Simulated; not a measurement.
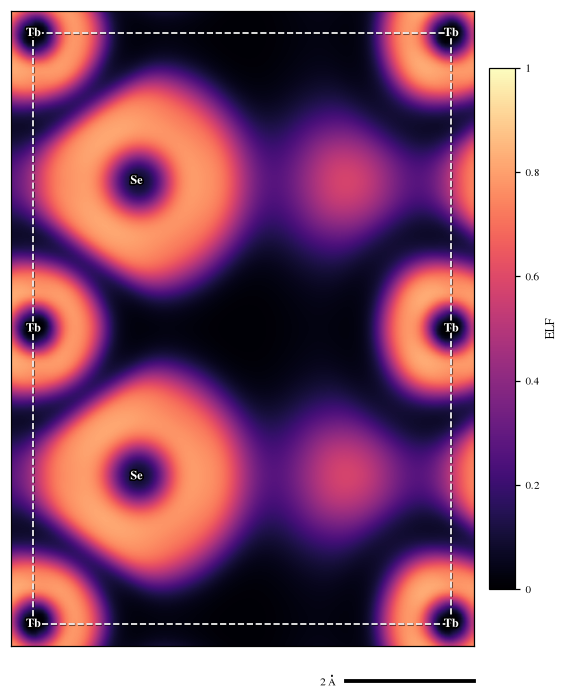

*TbSe. ELF on the (011) plane of the conventional cell.*

Space group F-43m; started from the zincblende prototype, which need not be the ambient phase; changed on purpose from its base cell (volume × 1.040); the SCF solution may not be the lowest one; Hubbard U of 6 eV on Tb f only; the program warned that the occupations lower the symmetry; spin-polarised.

All numbers below come from DFT PBE+U, scalar-relativistic, plane waves, PAW.

In a PAW calculation such maps are meaningful between the atoms, not at the nuclei.

```
CELL_PARAMETERS angstrom
6.52309 0.00000 0.00000
0.00000 0.00000 -6.52309
0.00000 6.52309 0.00000
ATOMIC_POSITIONS crystal
Tb 0.50000 0.50000 0.00000
Tb 0.00000 0.50000 0.50000
Tb 0.00000 0.00000 0.00000
Tb 0.50000 0.00000 0.50000
Se 0.25000 0.75000 0.25000
Se 0.75000 0.75000 0.75000
Se 0.75000 0.25000 0.25000
Se 0.25000 0.25000 0.75000
```

### Describe what can be read from this map.

- Atoms in the plane: Tb and Se.
- Tb–Se (2.82 Å): the ELF is about 0.30 at the midpoint.
- The features right at Tb lie inside the PAW spheres, where the map follows smoothed inner orbitals and isn't to be read closely.

Run time: the PBE+U single point behind this (2 atoms in its input) needed 32 s of wall time on 2 threads of Arm Neoverse V2, with a peak memory of 0.56 GiB. Command: `dft run input.yaml --threads 2 --pin off --max-ram 2662MiB --backend cpu --events-out ev --progress --plain --runs-dir out`. The host was shared, so the time is rough. The program was a development build.
